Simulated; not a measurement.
# Run report: SiH3Cl, molecular dynamics (part 1 of 2)

System: SiH3Cl.
Method: RKS revPBE-D4/def2-SVP.

It belongs to a series of runs on one base structure; here: dynamics from the start.

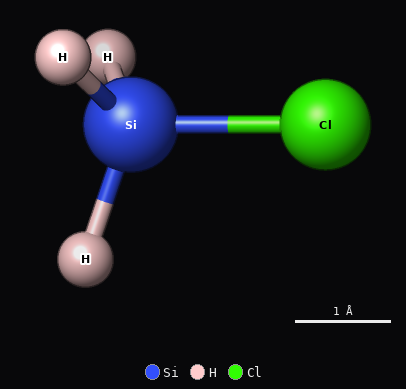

Fig. 1: The structure as given in the input (ball-and-stick view, seen at a tilt).

## Input
```yaml
crystal:
  periodic: [false, false, false]
  atoms:
    - { symbol: Si, position_ang: [0.009071, 0.0, -0.002793] }
    - { symbol: H, position_ang: [0.022202, 0.0, 1.497936] }
    - { symbol: Cl, position_ang: [1.97621, 0.0, -0.697905] }
    - { symbol: H, position_ang: [-0.687142, 1.2292, -0.509469] }
    - { symbol: H, position_ang: [-0.687142, -1.2292, -0.509469] }
basis:
  gaussian: { orbitals: def2-SVP }
hamiltonian:
  xc: revpbe
  dispersion: d4
md:
  timestep: 0.25
  n_steps: 100
  ensemble: nve
  temperature: 100.0
  initial_velocities: maxwell_boltzmann
  seed: 736948
```

Machine: 1 thread of AMD EPYC (Zen 3), 64 GiB of memory available, shared host.

Command:
```bash
dft run input.yaml --threads 1 --pin off --max-ram 2048MiB --backend cpu --events-out ev --progress --plain --runs-dir out
```

## What the program printed
```
Engine: dft, x86_64-unknown-linux-gnu
Functional definition: revPBE
  parameter kappa = 1.245
  parameter beta = 0.06672455060314922
  exchange = pbe_x(kappa = kappa, mu = beta*pi^2/3)
  correlation = pbe_c(beta = beta)
565 factors; their error is unknown
mean field evaluation 1: about -20439.2019 eV, gradient 1.1e1 eV
mean field evaluation 2: about -20439.6061 eV, gradient 5.2e0 eV
mean field evaluation 4: about -20439.6922 eV, gradient 3.4e-1 eV
mean field evaluation 8: about -20439.6486 eV, gradient 1.1e-2 eV
mean field -20439.64859333 eV, -751.1432313135 hartree, gradient 9.1e-6 eV, S^2 0.000000; 0 other end points of the search recorded, 0 dependent functions left out
the calculation of the forces begins
reference -20439.64862565 eV, -751.1432325013 hartree; 17, 17 occupied and 34, 34 virtual orbitals, 565 factors
md step     0: t =     0.00 fs  T =   100.0 K  F+E_penalty+E_count = -20439.87105628 eV  E_kin = 0.038778 eV  conserved = -20439.83227828 eV  (23 SCF iters)
these checks for a lower state are left out or cut short: starts, cluster_reference, orbital_swaps, neighbouring_geometries, increment
565 factors; their error is unknown
mean field evaluation 16: about -20439.6484 eV, gradient 1.2e-1 eV
mean field -20439.64845901 eV, -751.1432263772 hartree, gradient 1.8e-5 eV, S^2 0.000000; 0 other end points of the search recorded, 0 dependent functions left out
the calculation of the forces begins
reference -20439.64849133 eV, -751.1432275651 hartree; 17, 17 occupied and 34, 34 virtual orbitals, 565 factors
md step     1: t =     0.25 fs  T =    99.6 K  F+E_penalty+E_count = -20439.87091356 eV  E_kin = 0.038636 eV  conserved = -20439.83227789 eV  (19 SCF iters)
[... from here on the SCF iterations and repeated set-up lines of each step are left out, up to the last step ...]
md step     2: t =     0.50 fs  T =    98.6 K  F+E_penalty+E_count = -20439.87049495 eV  E_kin = 0.038218 eV  conserved = -20439.83227699 eV  (19 SCF iters)
md step     3: t =     0.75 fs  T =    96.8 K  F+E_penalty+E_count = -20439.86981487 eV  E_kin = 0.037539 eV  conserved = -20439.83227609 eV  (19 SCF iters)
md step     4: t =     1.00 fs  T =    94.4 K  F+E_penalty+E_count = -20439.86889379 eV  E_kin = 0.036619 eV  conserved = -20439.83227431 eV  (19 SCF iters)
md step     5: t =     1.25 fs  T =    91.5 K  F+E_penalty+E_count = -20439.86776015 eV  E_kin = 0.035488 eV  conserved = -20439.83227220 eV  (19 SCF iters)
md step     6: t =     1.50 fs  T =    88.1 K  F+E_penalty+E_count = -20439.86644722 eV  E_kin = 0.034177 eV  conserved = -20439.83226985 eV  (19 SCF iters)
md step     7: t =     1.75 fs  T =    84.4 K  F+E_penalty+E_count = -20439.86499226 eV  E_kin = 0.032725 eV  conserved = -20439.83226733 eV  (19 SCF iters)
md step     8: t =     2.00 fs  T =    80.4 K  F+E_penalty+E_count = -20439.86343556 eV  E_kin = 0.031170 eV  conserved = -20439.83226524 eV  (18 SCF iters)
md step     9: t =     2.25 fs  T =    76.2 K  F+E_penalty+E_count = -20439.86181708 eV  E_kin = 0.029554 eV  conserved = -20439.83226269 eV  (18 SCF iters)
md step    10: t =     2.50 fs  T =    72.0 K  F+E_penalty+E_count = -20439.86017780 eV  E_kin = 0.027918 eV  conserved = -20439.83226026 eV  (16 SCF iters)
md step    11: t =     2.75 fs  T =    67.8 K  F+E_penalty+E_count = -20439.85855640 eV  E_kin = 0.026298 eV  conserved = -20439.83225803 eV  (16 SCF iters)
md step    12: t =     3.00 fs  T =    63.8 K  F+E_penalty+E_count = -20439.85698850 eV  E_kin = 0.024732 eV  conserved = -20439.83225606 eV  (16 SCF iters)
md step    13: t =     3.25 fs  T =    60.0 K  F+E_penalty+E_count = -20439.85550544 eV  E_kin = 0.023251 eV  conserved = -20439.83225442 eV  (16 SCF iters)
md step    14: t =     3.50 fs  T =    56.4 K  F+E_penalty+E_count = -20439.85413335 eV  E_kin = 0.021880 eV  conserved = -20439.83225316 eV  (16 SCF iters)
md step    15: t =     3.75 fs  T =    53.2 K  F+E_penalty+E_count = -20439.85289245 eV  E_kin = 0.020640 eV  conserved = -20439.83225230 eV  (16 SCF iters)
md step    16: t =     4.00 fs  T =    50.4 K  F+E_penalty+E_count = -20439.85179647 eV  E_kin = 0.019545 eV  conserved = -20439.83225186 eV  (16 SCF iters)
md step    17: t =     4.25 fs  T =    48.0 K  F+E_penalty+E_count = -20439.85085246 eV  E_kin = 0.018601 eV  conserved = -20439.83225184 eV  (16 SCF iters)
md step    18: t =     4.50 fs  T =    45.9 K  F+E_penalty+E_count = -20439.85006072 eV  E_kin = 0.017808 eV  conserved = -20439.83225223 eV  (16 SCF iters)
md step    19: t =     4.75 fs  T =    44.3 K  F+E_penalty+E_count = -20439.84941511 eV  E_kin = 0.017162 eV  conserved = -20439.83225299 eV  (16 SCF iters)
md step    20: t =     5.00 fs  T =    42.9 K  F+E_penalty+E_count = -20439.84890347 eV  E_kin = 0.016649 eV  conserved = -20439.83225409 eV  (16 SCF iters)
md step    21: t =     5.25 fs  T =    41.9 K  F+E_penalty+E_count = -20439.84850832 eV  E_kin = 0.016253 eV  conserved = -20439.83225546 eV  (16 SCF iters)
md step    22: t =     5.50 fs  T =    41.1 K  F+E_penalty+E_count = -20439.84820780 eV  E_kin = 0.015951 eV  conserved = -20439.83225705 eV  (16 SCF iters)
md step    23: t =     5.75 fs  T =    40.5 K  F+E_penalty+E_count = -20439.84797664 eV  E_kin = 0.015718 eV  conserved = -20439.83225878 eV  (16 SCF iters)
md step    24: t =     6.00 fs  T =    40.0 K  F+E_penalty+E_count = -20439.84778742 eV  E_kin = 0.015527 eV  conserved = -20439.83226056 eV  (16 SCF iters)
md step    25: t =     6.25 fs  T =    39.6 K  F+E_penalty+E_count = -20439.84761178 eV  E_kin = 0.015349 eV  conserved = -20439.83226233 eV  (18 SCF iters)
md step    26: t =     6.50 fs  T =    39.1 K  F+E_penalty+E_count = -20439.84742178 eV  E_kin = 0.015158 eV  conserved = -20439.83226399 eV  (23 SCF iters)
md step    27: t =     6.75 fs  T =    38.5 K  F+E_penalty+E_count = -20439.84719071 eV  E_kin = 0.014926 eV  conserved = -20439.83226500 eV  (19 SCF iters)
md step    28: t =     7.00 fs  T =    37.7 K  F+E_penalty+E_count = -20439.84689630 eV  E_kin = 0.014630 eV  conserved = -20439.83226622 eV  (19 SCF iters)
md step    29: t =     7.25 fs  T =    36.8 K  F+E_penalty+E_count = -20439.84651855 eV  E_kin = 0.014252 eV  conserved = -20439.83226663 eV  (19 SCF iters)
md step    30: t =     7.50 fs  T =    35.5 K  F+E_penalty+E_count = -20439.84604462 eV  E_kin = 0.013777 eV  conserved = -20439.83226714 eV  (19 SCF iters)
md step    31: t =     7.75 fs  T =    34.0 K  F+E_penalty+E_count = -20439.84546634 eV  E_kin = 0.013199 eV  conserved = -20439.83226723 eV  (19 SCF iters)
md step    32: t =     8.00 fs  T =    32.3 K  F+E_penalty+E_count = -20439.84478274 eV  E_kin = 0.012516 eV  conserved = -20439.83226688 eV  (19 SCF iters)
md step    33: t =     8.25 fs  T =    30.3 K  F+E_penalty+E_count = -20439.84399992 eV  E_kin = 0.011734 eV  conserved = -20439.83226609 eV  (19 SCF iters)
md step    34: t =     8.50 fs  T =    28.0 K  F+E_penalty+E_count = -20439.84313156 eV  E_kin = 0.010866 eV  conserved = -20439.83226533 eV  (19 SCF iters)
md step    35: t =     8.75 fs  T =    25.6 K  F+E_penalty+E_count = -20439.84219685 eV  E_kin = 0.009933 eV  conserved = -20439.83226371 eV  (19 SCF iters)
md step    36: t =     9.00 fs  T =    23.1 K  F+E_penalty+E_count = -20439.84122260 eV  E_kin = 0.008961 eV  conserved = -20439.83226175 eV  (19 SCF iters)
md step    37: t =     9.25 fs  T =    20.6 K  F+E_penalty+E_count = -20439.84024051 eV  E_kin = 0.007981 eV  conserved = -20439.83225953 eV  (19 SCF iters)
md step    38: t =     9.50 fs  T =    18.1 K  F+E_penalty+E_count = -20439.83928638 eV  E_kin = 0.007029 eV  conserved = -20439.83225714 eV  (18 SCF iters)
md step    39: t =     9.75 fs  T =    15.8 K  F+E_penalty+E_count = -20439.83839863 eV  E_kin = 0.006144 eV  conserved = -20439.83225470 eV  (16 SCF iters)
md step    40: t =    10.00 fs  T =    13.8 K  F+E_penalty+E_count = -20439.83761654 eV  E_kin = 0.005364 eV  conserved = -20439.83225230 eV  (16 SCF iters)
md step    41: t =    10.25 fs  T =    12.2 K  F+E_penalty+E_count = -20439.83697854 eV  E_kin = 0.004728 eV  conserved = -20439.83225007 eV  (16 SCF iters)
md step    42: t =    10.50 fs  T =    11.0 K  F+E_penalty+E_count = -20439.83652027 eV  E_kin = 0.004272 eV  conserved = -20439.83224813 eV  (16 SCF iters)
md step    43: t =    10.75 fs  T =    10.4 K  F+E_penalty+E_count = -20439.83627277 eV  E_kin = 0.004026 eV  conserved = -20439.83224657 eV  (16 SCF iters)
md step    44: t =    11.00 fs  T =    10.4 K  F+E_penalty+E_count = -20439.83626091 eV  E_kin = 0.004015 eV  conserved = -20439.83224549 eV  (16 SCF iters)
md step    45: t =    11.25 fs  T =    11.0 K  F+E_penalty+E_count = -20439.83650194 eV  E_kin = 0.004257 eV  conserved = -20439.83224495 eV  (16 SCF iters)
md step    46: t =    11.50 fs  T =    12.3 K  F+E_penalty+E_count = -20439.83700445 eV  E_kin = 0.004759 eV  conserved = -20439.83224499 eV  (16 SCF iters)
md step    47: t =    11.75 fs  T =    14.2 K  F+E_penalty+E_count = -20439.83776772 eV  E_kin = 0.005522 eV  conserved = -20439.83224563 eV  (16 SCF iters)
md step    48: t =    12.00 fs  T =    16.9 K  F+E_penalty+E_count = -20439.83878157 eV  E_kin = 0.006535 eV  conserved = -20439.83224684 eV  (16 SCF iters)
md step    49: t =    12.25 fs  T =    20.1 K  F+E_penalty+E_count = -20439.84002652 eV  E_kin = 0.007778 eV  conserved = -20439.83224858 eV  (16 SCF iters)
md step    50: t =    12.50 fs  T =    23.8 K  F+E_penalty+E_count = -20439.84147465 eV  E_kin = 0.009224 eV  conserved = -20439.83225079 eV  (16 SCF iters)
md step    51: t =    12.75 fs  T =    27.9 K  F+E_penalty+E_count = -20439.84309057 eV  E_kin = 0.010837 eV  conserved = -20439.83225337 eV  (16 SCF iters)
md step    52: t =    13.00 fs  T =    32.4 K  F+E_penalty+E_count = -20439.84483301 eV  E_kin = 0.012577 eV  conserved = -20439.83225621 eV  (16 SCF iters)
md step    53: t =    13.25 fs  T =    37.1 K  F+E_penalty+E_count = -20439.84665653 eV  E_kin = 0.014397 eV  conserved = -20439.83225919 eV  (22 SCF iters)
md step    54: t =    13.50 fs  T =    41.9 K  F+E_penalty+E_count = -20439.84851338 eV  E_kin = 0.016251 eV  conserved = -20439.83226218 eV  (18 SCF iters)
md step    55: t =    13.75 fs  T =    46.7 K  F+E_penalty+E_count = -20439.85035557 eV  E_kin = 0.018091 eV  conserved = -20439.83226507 eV  (18 SCF iters)
md step    56: t =    14.00 fs  T =    51.2 K  F+E_penalty+E_count = -20439.85213626 eV  E_kin = 0.019869 eV  conserved = -20439.83226726 eV  (18 SCF iters)
md step    57: t =    14.25 fs  T =    55.6 K  F+E_penalty+E_count = -20439.85381347 eV  E_kin = 0.021544 eV  conserved = -20439.83226961 eV  (19 SCF iters)
md step    58: t =    14.50 fs  T =    59.5 K  F+E_penalty+E_count = -20439.85534890 eV  E_kin = 0.023077 eV  conserved = -20439.83227155 eV  (19 SCF iters)
md step    59: t =    14.75 fs  T =    63.0 K  F+E_penalty+E_count = -20439.85671107 eV  E_kin = 0.024438 eV  conserved = -20439.83227302 eV  (19 SCF iters)
md step    60: t =    15.00 fs  T =    66.0 K  F+E_penalty+E_count = -20439.85787585 eV  E_kin = 0.025602 eV  conserved = -20439.83227399 eV  (19 SCF iters)
md step    61: t =    15.25 fs  T =    68.5 K  F+E_penalty+E_count = -20439.85882712 eV  E_kin = 0.026553 eV  conserved = -20439.83227444 eV  (19 SCF iters)
md step    62: t =    15.50 fs  T =    70.4 K  F+E_penalty+E_count = -20439.85955701 eV  E_kin = 0.027283 eV  conserved = -20439.83227438 eV  (19 SCF iters)
md step    63: t =    15.75 fs  T =    71.7 K  F+E_penalty+E_count = -20439.86006583 eV  E_kin = 0.027792 eV  conserved = -20439.83227385 eV  (19 SCF iters)
md step    64: t =    16.00 fs  T =    72.4 K  F+E_penalty+E_count = -20439.86036210 eV  E_kin = 0.028089 eV  conserved = -20439.83227335 eV  (19 SCF iters)
md step    65: t =    16.25 fs  T =    72.7 K  F+E_penalty+E_count = -20439.86045996 eV  E_kin = 0.028188 eV  conserved = -20439.83227198 eV  (19 SCF iters)
md step    66: t =    16.50 fs  T =    72.5 K  F+E_penalty+E_count = -20439.86038108 eV  E_kin = 0.028111 eV  conserved = -20439.83227032 eV  (19 SCF iters)
md step    67: t =    16.75 fs  T =    71.9 K  F+E_penalty+E_count = -20439.86015155 eV  E_kin = 0.027883 eV  conserved = -20439.83226843 eV  (19 SCF iters)
md step    68: t =    17.00 fs  T =    71.0 K  F+E_penalty+E_count = -20439.85980107 eV  E_kin = 0.027535 eV  conserved = -20439.83226641 eV  (19 SCF iters)
md step    69: t =    17.25 fs  T =    69.9 K  F+E_penalty+E_count = -20439.85936156 eV  E_kin = 0.027097 eV  conserved = -20439.83226434 eV  (17 SCF iters)
md step    70: t =    17.50 fs  T =    68.6 K  F+E_penalty+E_count = -20439.85886575 eV  E_kin = 0.026603 eV  conserved = -20439.83226231 eV  (16 SCF iters)
md step    71: t =    17.75 fs  T =    67.3 K  F+E_penalty+E_count = -20439.85834628 eV  E_kin = 0.026085 eV  conserved = -20439.83226087 eV  (16 SCF iters)
md step    72: t =    18.00 fs  T =    65.9 K  F+E_penalty+E_count = -20439.85783248 eV  E_kin = 0.025573 eV  conserved = -20439.83225916 eV  (16 SCF iters)
md step    73: t =    18.25 fs  T =    64.7 K  F+E_penalty+E_count = -20439.85735206 eV  E_kin = 0.025094 eV  conserved = -20439.83225770 eV  (16 SCF iters)
md step    74: t =    18.50 fs  T =    63.6 K  F+E_penalty+E_count = -20439.85692816 eV  E_kin = 0.024672 eV  conserved = -20439.83225656 eV  (16 SCF iters)
md step    75: t =    18.75 fs  T =    62.7 K  F+E_penalty+E_count = -20439.85657900 eV  E_kin = 0.024323 eV  conserved = -20439.83225576 eV  (16 SCF iters)
md step    76: t =    19.00 fs  T =    62.1 K  F+E_penalty+E_count = -20439.85631728 eV  E_kin = 0.024062 eV  conserved = -20439.83225534 eV  (16 SCF iters)
md step    77: t =    19.25 fs  T =    61.6 K  F+E_penalty+E_count = -20439.85614980 eV  E_kin = 0.023895 eV  conserved = -20439.83225529 eV  (16 SCF iters)
md step    78: t =    19.50 fs  T =    61.4 K  F+E_penalty+E_count = -20439.85607728 eV  E_kin = 0.023822 eV  conserved = -20439.83225563 eV  (22 SCF iters)
md step    79: t =    19.75 fs  T =    61.5 K  F+E_penalty+E_count = -20439.85609443 eV  E_kin = 0.023838 eV  conserved = -20439.83225632 eV  (16 SCF iters)
md step    80: t =    20.00 fs  T =    61.7 K  F+E_penalty+E_count = -20439.85619032 eV  E_kin = 0.023933 eV  conserved = -20439.83225733 eV  (16 SCF iters)
md step    81: t =    20.25 fs  T =    62.1 K  F+E_penalty+E_count = -20439.85634886 eV  E_kin = 0.024090 eV  conserved = -20439.83225861 eV  (16 SCF iters)
md step    82: t =    20.50 fs  T =    62.6 K  F+E_penalty+E_count = -20439.85654955 eV  E_kin = 0.024289 eV  conserved = -20439.83226012 eV  (16 SCF iters)
md step    83: t =    20.75 fs  T =    63.2 K  F+E_penalty+E_count = -20439.85676831 eV  E_kin = 0.024507 eV  conserved = -20439.83226179 eV  (16 SCF iters)
md step    84: t =    21.00 fs  T =    63.7 K  F+E_penalty+E_count = -20439.85697858 eV  E_kin = 0.024715 eV  conserved = -20439.83226355 eV  (18 SCF iters)
md step    85: t =    21.25 fs  T =    64.2 K  F+E_penalty+E_count = -20439.85715191 eV  E_kin = 0.024887 eV  conserved = -20439.83226484 eV  (18 SCF iters)
md step    86: t =    21.50 fs  T =    64.5 K  F+E_penalty+E_count = -20439.85726113 eV  E_kin = 0.024995 eV  conserved = -20439.83226655 eV  (18 SCF iters)
md step    87: t =    21.75 fs  T =    64.5 K  F+E_penalty+E_count = -20439.85727869 eV  E_kin = 0.025011 eV  conserved = -20439.83226812 eV  (18 SCF iters)
md step    88: t =    22.00 fs  T =    64.2 K  F+E_penalty+E_count = -20439.85717979 eV  E_kin = 0.024910 eV  conserved = -20439.83226948 eV  (18 SCF iters)
md step    89: t =    22.25 fs  T =    63.6 K  F+E_penalty+E_count = -20439.85694308 eV  E_kin = 0.024673 eV  conserved = -20439.83227055 eV  (18 SCF iters)
md step    90: t =    22.50 fs  T =    62.6 K  F+E_penalty+E_count = -20439.85655179 eV  E_kin = 0.024281 eV  conserved = -20439.83227129 eV  (18 SCF iters)
md step    91: t =    22.75 fs  T =    61.2 K  F+E_penalty+E_count = -20439.85599414 eV  E_kin = 0.023723 eV  conserved = -20439.83227116 eV  (19 SCF iters)
```

Timing: the revPBE-D4/def2-SVP dynamics run behind this (5 atoms in its input) took 69 s of wall time on one thread of AMD EPYC 7R43 (Zen 3). The machine was shared with other jobs. The program was a development build.
